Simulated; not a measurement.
# Band structures of MoS₂ and WS₂

MoS₂ and WS₂ in one structure type (P6₃/mmc), both from a PBEsol calculation by the program. They differ in one element alone, Mo and W, which stand in one column of the periodic table. Each panel has its zero at its own valence-band top.

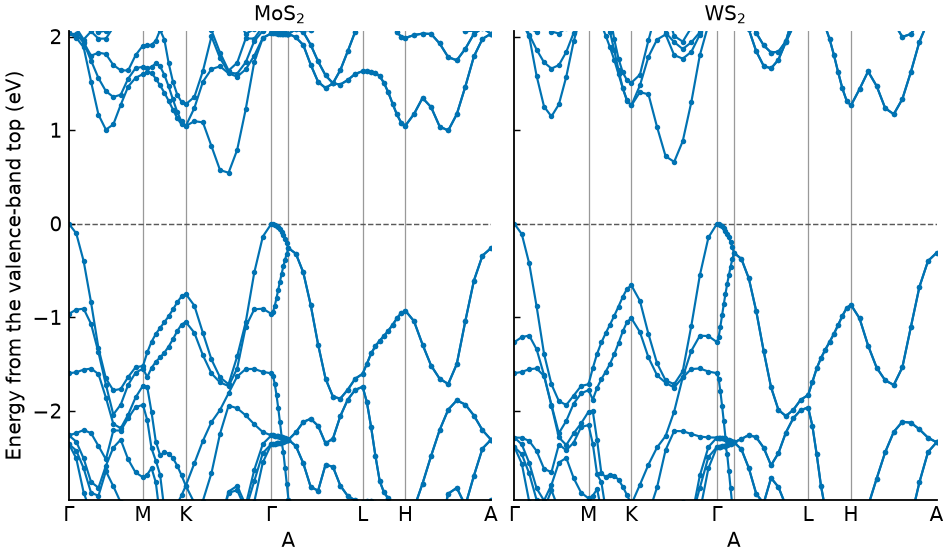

```
compound  a (Å)  gap on the path (eV)      kind  valence top                               conduction bottom
    MoS₂   3.11                  0.55  indirect            Γ  between K and Γ (about 50 % of the way from K)
     WS₂   3.11                  0.66  indirect            Γ  between K and Γ (about 50 % of the way from K)
```

From MoS₂ to WS₂ the gap rises, from 0.55 to 0.66 eV. Both gaps are indirect on this path. Spin–orbit coupling is left out, which matters most for the heaviest of them.

Measured cost of the runs behind these results (SCF and bands, PBEsol, 6 atoms, k-mesh 12×12×2, cutoff 420 eV), on shared hosts:

| formula | hardware | wall time |
| --- | --- | --- |
| MoS2 | 1 × NVIDIA H100 80GB HBM3 (shared by up to 6 runs) with 2 threads of AMD EPYC 7R13 (Zen 3) | 5.5 s |
| WS2 | 1 × NVIDIA H100 80GB HBM3 (shared by up to 6 runs) with 3 threads of AMD EPYC 7R13 (Zen 3) | 8.7 s |
